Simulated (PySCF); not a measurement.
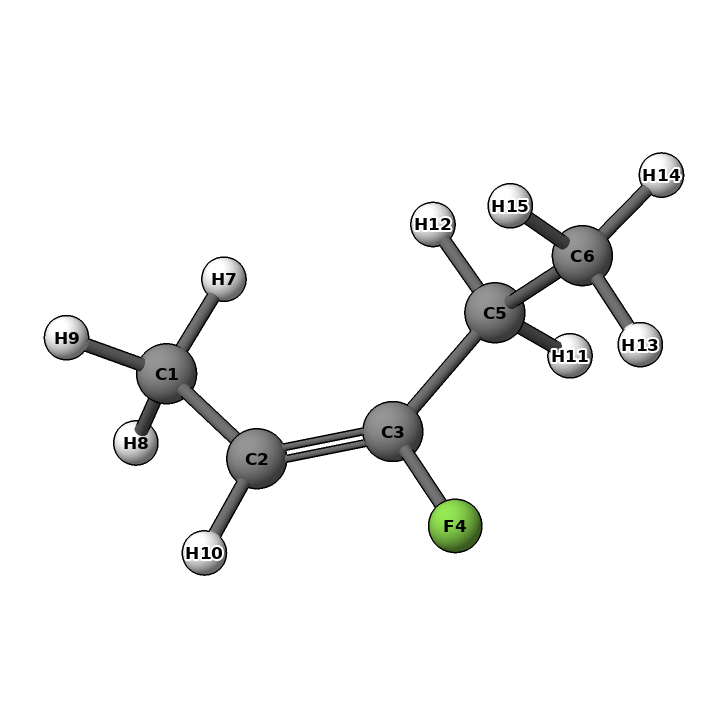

The questions are on isotropic NMR shieldings of the H atoms. Geometry: an image of a reaction path computed with GFN2-xTB, not a minimum. Method: GIAO PBE0/pcSseg-1 NMR shielding, non-relativistic, gas phase (PySCF 2.14.0).

Give the isotropic NMR shieldings of the H atoms atom by atom.

| atom | σ (ppm) |
| --- | --- |
| H7 | 30.13 |
| H8 | 29.95 |
| H9 | 29.97 |
| H10 | 26.39 |
| H11 | 29.43 |
| H12 | 29.25 |
| H13 | 30.01 |
| H14 | 30.71 |
| H15 | 30.87 |

Time and hardware: the PBE0/pcSseg-1 NMR shielding run behind this (15 atoms in its input) took 41 s on one thread (processor not recorded).
